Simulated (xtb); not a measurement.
# Run report: C$_{7}$H$_{5}$FO$_{2}$Ru, geometry relaxation (part 3 of 5)

Continued. System: C$_{7}$H$_{5}$FO$_{2}$Ru (RuCp(CO)2F), SMILES [O+]#[C-]->[Ru+]1234([F])(<-[C-]#[O+])<-[cH]5[cH]->1[cH]->2[cH-]->3[cH]->45. Method: GFN2-xTB (xtb 6.7.1 later snapshot). 

Geometry of the input (Å):
```
Ru -0.0656  -0.0805  -0.7319
C  -1.1538  0.0711  0.9816
C  -0.2618  1.0437  1.1039
C  0.9479  0.3362  1.0976
C  0.7217  -1.0768  1.1442
C  -0.6214  -1.2541  1.0360
H  -2.2912  0.2899  1.2096
H  -0.2460  2.1706  1.3318
H  2.0183  0.8356  1.2541
H  1.6098  -1.8455  1.1616
H  -1.1841  -2.0376  1.1083
C  1.3519  -0.0901  -1.9167
O  2.3837  -0.1657  -2.6142
C  -0.8210  1.2293  -1.8326
O  -1.2578  1.9917  -2.6097
F  -0.8541  -1.5493  -1.6785
```

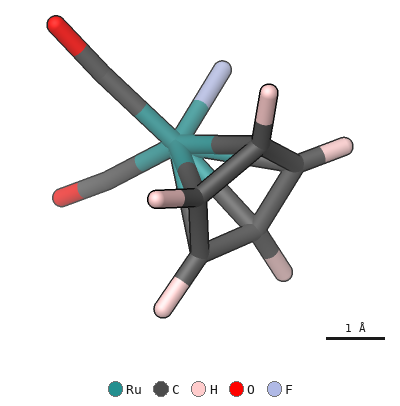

**Figure 1.** The input geometry (stick view, seen at a tilt). Sticks mark near contacts.

Output, continued:
```
 --------------------
C3-Ru1-C2= 36.97               C4-Ru1-C2= 61.54               C4-Ru1-C3= 36.76               C5-Ru1-C2= 61.41
C5-Ru1-C3= 61.49               C5-Ru1-C4= 36.98               C6-Ru1-C2= 36.39               C6-Ru1-C3= 60.80
C6-Ru1-C4= 60.81               C6-Ru1-C5= 36.31               C12-Ru1-C2=161.10              C12-Ru1-C3=128.39
C12-Ru1-C4= 99.75              C12-Ru1-C5=102.44              C12-Ru1-C6=133.99              C14-Ru1-C2=103.32
C14-Ru1-C3= 99.10              C14-Ru1-C4=126.72              C14-Ru1-C5=160.59              C14-Ru1-C6=135.71
C14-Ru1-C12= 89.98             F16-Ru1-C2=101.91              F16-Ru1-C3=138.87              F16-Ru1-C4=140.28
F16-Ru1-C5=103.42              F16-Ru1-C6= 84.29              F16-Ru1-C12= 91.05             F16-Ru1-C14= 91.05
C3-C2-Ru1= 71.58               C6-C2-Ru1= 73.01               C6-C2-C3=107.62                H7-C2-Ru1=131.50
H7-C2-C3=125.50                H7-C2-C6=125.49                C2-C3-Ru1= 71.45               C4-C3-Ru1= 71.60
C4-C3-C2=107.97                H8-C3-Ru1=129.85               H8-C3-C2=125.75                H8-C3-C4=125.62
C3-C4-Ru1= 71.64               C5-C4-Ru1= 71.60               C5-C4-C3=107.91                H9-C4-Ru1=130.10
H9-C4-C3=125.63                H9-C4-C5=125.72                C4-C5-Ru1= 71.42               C6-C5-Ru1= 72.92
C6-C5-C4=107.65                H10-C5-Ru1=131.47              H10-C5-C4=125.46               H10-C5-C6=125.56
C2-C6-Ru1= 70.60               C5-C6-Ru1= 70.77               C5-C6-C2=108.77                H11-C6-Ru1=126.55
H11-C6-C2=125.57               H11-C6-C5=125.62

 selected dihedral angles (degree)
 ---------------------------------
C3-C2-Ru1-C4= 37.32           C3-C2-Ru1-C5= 79.64           C3-C2-Ru1-C6=115.81           C3-C2-Ru1-C12= 46.21
C3-C2-Ru1-C14=272.53          C3-C2-Ru1-F16=178.56          C6-C2-Ru1-C3=244.19           C6-C2-Ru1-C4=281.51
C6-C2-Ru1-C5=323.83           C6-C2-Ru1-C12=290.40          C6-C2-Ru1-C14=156.73          C6-C2-Ru1-F16= 62.76
H7-C2-Ru1-C3=121.50           H7-C2-Ru1-C4=158.82           H7-C2-Ru1-C5=201.14           H7-C2-Ru1-C6=237.31
H7-C2-Ru1-C12=167.70          H7-C2-Ru1-C14= 34.03          H7-C2-Ru1-F16=300.06          C2-C3-Ru1-C4=242.96
C2-C3-Ru1-C5=280.60           C2-C3-Ru1-C6=322.28           C2-C3-Ru1-C12=197.36          C2-C3-Ru1-C14=100.09
C2-C3-Ru1-F16=357.86          C4-C3-Ru1-C2=117.04           C4-C3-Ru1-C5= 37.64           C4-C3-Ru1-C6= 79.32
C4-C3-Ru1-C12=314.40          C4-C3-Ru1-C14=217.13          C4-C3-Ru1-F16=114.90          H8-C3-Ru1-C2=238.49
H8-C3-Ru1-C4=121.45           H8-C3-Ru1-C5=159.09           H8-C3-Ru1-C6=200.77           H8-C3-Ru1-C12= 75.85
H8-C3-Ru1-C14=338.58          H8-C3-Ru1-F16=236.35          Ru1-C3-C2-C6= 64.60           Ru1-C3-C2-H7=231.66
C4-C3-C2-Ru1=297.32           C4-C3-C2-C6=  1.91            C4-C3-C2-H7=168.97            H8-C3-C2-Ru1=126.25
H8-C3-C2-C6=190.85            H8-C3-C2-H7=357.91            C3-C4-Ru1-C2=322.47           C3-C4-Ru1-C5=243.14
C3-C4-Ru1-C6=280.72           C3-C4-Ru1-C12=145.38          C3-C4-Ru1-C14= 48.04          C3-C4-Ru1-F16=249.02
C5-C4-Ru1-C2= 79.33           C5-C4-Ru1-C3=116.86           C5-C4-Ru1-C6= 37.58           C5-C4-Ru1-C12=262.24
C5-C4-Ru1-C14=164.90          C5-C4-Ru1-F16=  5.88          H9-C4-Ru1-C2=200.94           H9-C4-Ru1-C3=238.47
H9-C4-Ru1-C5=121.61           H9-C4-Ru1-C6=159.19           H9-C4-Ru1-C12= 23.85          H9-C4-Ru1-C14=286.51
H9-C4-Ru1-F16=127.49          Ru1-C4-C3-C2= 62.59           Ru1-C4-C3-H8=233.67           C5-C4-C3-Ru1=297.18
C5-C4-C3-C2=359.77            C5-C4-C3-H8=170.85            H9-C4-C3-Ru1=126.67           H9-C4-C3-C2=189.26
H9-C4-C3-H8=  0.34            C4-C5-Ru1-C2=280.27           C4-C5-Ru1-C3=322.59           C4-C5-Ru1-C6=244.03
C4-C5-Ru1-C12= 89.74          C4-C5-Ru1-C14=321.07          C4-C5-Ru1-F16=183.86          C6-C5-Ru1-C2= 36.24
C6-C5-Ru1-C3= 78.56           C6-C5-Ru1-C4=115.97           C6-C5-Ru1-C12=205.71          C6-C5-Ru1-C14= 77.04
C6-C5-Ru1-F16=299.83          H10-C5-Ru1-C2=158.95          H10-C5-Ru1-C3=201.27          H10-C5-Ru1-C4=238.68
H10-C5-Ru1-C6=122.71          H10-C5-Ru1-C12=328.42         H10-C5-Ru1-C14=199.75         H10-C5-Ru1-F16= 62.54
Ru1-C5-C4-C3= 62.85           Ru1-C5-C4-H9=233.35           C6-C5-C4-Ru1=295.60           C6-C5-C4-C3=358.45
C6-C5-C4-H9=168.95            H10-C5-C4-Ru1=128.20          H10-C5-C4-C3=191.05           H10-C5-C4-H9=  1.55
C2-C6-Ru1-C3= 38.33           C2-C6-Ru1-C4= 80.68           C2-C6-Ru1-C5=118.95           C2-C6-Ru1-C12=155.03
C2-C6-Ru1-C14=326.59          C2-C6-Ru1-F16=240.96          C5-C6-Ru1-C2=241.05           C5-C6-Ru1-C3=279.38
C5-C6-Ru1-C4=321.73           C5-C6-Ru1-C12= 36.08          C5-C6-Ru1-C14=207.64          C5-C6-Ru1-F16=122.00
H11-C6-Ru1-C2=120.44          H11-C6-Ru1-C3=158.77          H11-C6-Ru1-C4=201.12          H11-C6-Ru1-C5=239.39
H11-C6-Ru1-C12=275.47         H11-C6-Ru1-C14= 87.03         H11-C6-Ru1-F16=  1.40         Ru1-C6-C2-C3=296.34
Ru1-C6-C2-H7=129.28           C5-C6-C2-Ru1= 60.76           C5-C6-C2-C3=357.10            C5-C6-C2-H7=190.04
H11-C6-C2-Ru1=238.38          H11-C6-C2-C3=174.72           H11-C6-C2-H7=  7.66           Ru1-C6-C5-C4= 63.42
Ru1-C6-C5-H10=230.80          C2-C6-C5-Ru1=299.34           C2-C6-C5-C4=  2.76            C2-C6-C5-H10=170.14
H11-C6-C5-Ru1=121.72          H11-C6-C5-C4=185.14           H11-C6-C5-H10=352.53
           -------------------------------------------------
          |                Final Singlepoint                |
           -------------------------------------------------

          ...................................................
          :                      SETUP                      :
          :.................................................:
          :  # basis functions                  55          :
          :  # atomic orbitals                  54          :
          :  # shells                           28          :
          :  # electrons                        60          :
          :  max. iterations                   250          :
          :  Hamiltonian                  GFN2-xTB          :
          :  restarted?                      false          :
          :  GBSA solvation                  false          :
          :  PC potential                    false          :
          :  electronic temp.          300.0000000     K    :
          :  accuracy                    1.0000000          :
          :  -> integral cutoff          0.2500000E+02      :
          :  -> integral neglect         0.1000000E-07      :
          :  -> SCF convergence          0.1000000E-05 Eh   :
          :  -> wf. convergence          0.1000000E-03 e    :
          :  Broyden damping             0.4000000          :
          :  net charge                          0          :
          :  unpaired electrons                  0          :
          ...................................................

 iter      E             dE          RMSdq      gap      omega  full diag
   1    -34.0184597 -0.340185E+02  0.336E-05    2.58       0.0  T
   2    -34.0184597  0.107434E-10  0.375E-05    2.58     666.9  T
   3    -34.0184597 -0.932943E-11  0.210E-05    2.58    1189.3  T

   *** convergence criteria satisfied after 3 iterations ***

         #    Occupation            Energy/Eh            Energy/eV
      -------------------------------------------------------------
         1        2.0000           -0.7881471             -21.4466
       ...           ...                  ...                  ...
        24        2.0000           -0.4385515             -11.9336
        25        2.0000           -0.4318042             -11.7500
        26        2.0000           -0.4273106             -11.6277
        27        2.0000           -0.4249756             -11.5642
        28        2.0000           -0.4095619             -11.1447
        29        2.0000           -0.3952848             -10.7562
        30        2.0000           -0.3856460             -10.4940 (HOMO)
        31                         -0.2909629              -7.9175 (LUMO)
        32                         -0.2804145              -7.6305
        33                         -0.2637573              -7.1772
        34                         -0.2587528              -7.0410
        35                         -0.2509143              -6.8277
       ...                                ...                  ...
        54                          1.7455468              47.4987
      -------------------------------------------------------------
                  HL-Gap            0.0946832 Eh            2.5765 eV
             Fermi-level           -0.3383044 Eh           -9.2057 eV

 SCC (total)                   0 d,  0 h,  0 min,  0.012 sec
 SCC setup                      ...        0 min,  0.000 sec (  0.889%)
 Dispersion                     ...        0 min,  0.000 sec (  0.525%)
 classical contributions        ...        0 min,  0.000 sec (  0.152%)
 integral evaluation            ...        0 min,  0.003 sec ( 20.143%)
 iterations                     ...        0 min,  0.003 sec ( 27.491%)
 molecular gradient             ...        0 min,  0.006 sec ( 49.754%)
 printout                       ...        0 min,  0.000 sec (  0.912%)

         :::::::::::::::::::::::::::::::::::::::::::::::::::::
         ::                     SUMMARY                     ::
         :::::::::::::::::::::::::::::::::::::::::::::::::::::
         :: total energy             -33.619549721101 Eh    ::
         :: gradient norm              0.000128453444 Eh/a0 ::
         :: HOMO-LUMO gap              2.576459973649 eV    ::
         ::.................................................::
         :: SCC energy               -34.018379831525 Eh    ::
         :: -> isotropic ES            0.042625549085 Eh    ::
         :: -> anisotropic ES          0.001524992254 Eh    ::
         :: -> anisotropic XC          0.009130129295 Eh    ::
         :: -> dispersion             -0.015588132869 Eh    ::
         :: repulsion energy           0.398830110425 Eh    ::
         :: add. restraining           0.000000000000 Eh    ::
         :: total charge               0.000000000000 e     ::
         :::::::::::::::::::::::::::::::::::::::::::::::::::::

           -------------------------------------------------
          |                Numerical Hessian                |
           -------------------------------------------------
step length          :   0.00500
SCC accuracy         :   0.30000
Hessian scale factor :   1.00000
frozen atoms in %    :   0.00000    0
RMS gradient         :   0.00013
estimated CPU  time      0.03 min

writing file <hessian>, containing the non-mass-weighted Hessian matrix in atomic units (Eₕ/Bohr²).

 projected vibrational frequencies (cm⁻¹)
eigval :       -0.00    -0.00     0.00     0.00     0.00     0.00
eigval :       14.84    67.48    73.60    89.43   123.40   159.86
eigval :      264.15   289.48   294.39   364.58   412.39   427.32
eigval :      446.85   464.19   525.88   533.57   538.81   554.13
eigval :      776.33   782.85   788.93   792.96   803.92   830.65
eigval :      839.21  1016.33  1023.30  1052.37  1058.30  1144.42
eigval :     1199.08  1336.71  1342.11  1394.62  1396.99  2093.24
eigval :     2139.62  3059.13  3064.97  3073.47  3079.01  3081.82
           -------------------------------------------------
          |                Property Printout                |
           -------------------------------------------------

    * Orbital Energies and Occupations

         #    Occupation            Energy/Eh            Energy/eV
      -------------------------------------------------------------
         1        2.0000           -0.7881472             -21.4466
       ...           ...                  ...                  ...
        18        2.0000           -0.5094280             -13.8622
        19        2.0000           -0.5032737             -13.6948
        20        2.0000           -0.4994563             -13.5909
        21        2.0000           -0.4945413             -13.4572
        22        2.0000           -0.4939745             -13.4417
        23        2.0000           -0.4434518             -12.0669
        24        2.0000           -0.4385513             -11.9336
        25        2.0000           -0.4318041             -11.7500
        26        2.0000           -0.4273104             -11.6277
        27        2.0000           -0.4249754             -11.5642
        28        2.0000           -0.4095617             -11.1447
        29        2.0000           -0.3952845             -10.7562
        30        2.0000           -0.3856457             -10.4940 (HOMO)
        31                         -0.2909625              -7.9175 (LUMO)
        32                         -0.2804146              -7.6305
        33                         -0.2637573              -7.1772
        34                         -0.2587528              -7.0410
        35                         -0.2509142              -6.8277
        36                         -0.2172850              -5.9126
        37                         -0.1933952              -5.2626
        38                         -0.1890179              -5.1434
        39                          0.0704633               1.9174
        40                          0.0797204               2.1693
        41                          0.1074663               2.9243
       ...                                ...                  ...
        54                          1.7455470              47.4988
      -------------------------------------------------------------
                  HL-Gap            0.0946832 Eh            2.5765 eV
             Fermi-level           -0.3383041 Eh           -9.2057 eV

     #   Z          covCN         q      C6AA      α(0)
     1  44          6.531    -0.146   312.296    29.724
     2   6          3.795    -0.013    20.806     6.495
     3   6          3.797    -0.008    20.729     6.483
     4   6          3.797    -0.009    20.747     6.486
     5   6          3.792    -0.013    20.809     6.496
     6   6          3.774     0.019    20.290     6.418
     7   1          0.925     0.065     2.137     2.286
     8   1          0.925     0.067     2.123     2.279
     9   1          0.925     0.067     2.124     2.279
    10   1          0.925     0.065     2.141     2.288
    11   1          0.925     0.079     1.993     2.208
    12   6          1.784     0.209    26.285     8.287
    13   8          0.857    -0.110    16.669     5.474
    14   6          1.784     0.209    26.282     8.287
    15   8          0.857    -0.110    16.671     5.474
    16   9          0.700    -0.369    13.145     4.281

 Mol. C6AA /au·bohr⁶  :       4820.774622
 Mol. C8AA /au·bohr⁸  :     185635.844090
 Mol. α(0) /au        :        105.245157

Wiberg/Mayer (AO) data.
largest (>0.10) Wiberg bond orders for each atom

 ---------------------------------------------------------------------------
     #   Z sym  total        # sym  WBO       # sym  WBO       # sym  WBO
 ---------------------------------------------------------------------------
     1  44      6.377 --    14      1.376    12      1.374    16      0.898
                             4      0.424     3      0.419     2      0.391
                             5      0.387     6      0.358    15      0.312
                            13      0.312
     2   6      3.988 --     6      1.285     3      1.233     7      0.943
                             1      0.391
     3   6      3.987 --     4      1.267     2      1.233     8      0.941
                             1      0.419
     4   6      3.987 --     3      1.267     5      1.227     9      0.941
                             1      0.424
     5   6      3.988 --     6      1.294     4      1.227    10      0.943
                             1      0.387
     6   6      3.985 --     5      1.294     2      1.285    11      0.940
                             1      0.358
     7   1      0.995 --     2      0.943
     8   1      0.996 --     3      0.941
     9   1      0.996 --     4      0.941
    10   1      0.996 --     5      0.943
    11   1      0.994 --     6      0.940
    12   6      3.691 --    13      2.181     1      1.374
    13   8      2.552 --    12      2.181     1      0.312
    14   6      3.692 --    15      2.180     1      1.376
    15   8      2.552 --    14      2.180     1      0.312
    16   9      1.040 --     1      0.898
 ---------------------------------------------------------------------------

Topologies differ in total number of bonds
Writing topology from bond orders to xtbtopo.mol

molecular dipole:
                 x           y           z       tot (Debye)
 q only:        0.589       0.958       1.763
   full:        0.511       0.806       2.435       6.647
molecular quadrupole (traceless):
                xx          xy          yy          xz          yz          zz
 q only:        2.459      -1.980       0.344      -3.153      -5.379      -2.803
  q+dip:        5.361      -2.825       2.346      -3.448      -5.768      -7.707
   full:        4.213      -2.146       1.945      -3.040      -5.140      -6.158
```

Timing: the xtb run behind this (16 atoms in its input) took 1.9 s (wall time) on one thread of Arm Neoverse N1. Launch command: `xtb geom.xyz --ohess vtight > out.txt 2> xtb.err`. The host was shared with other jobs, which can slow a run.
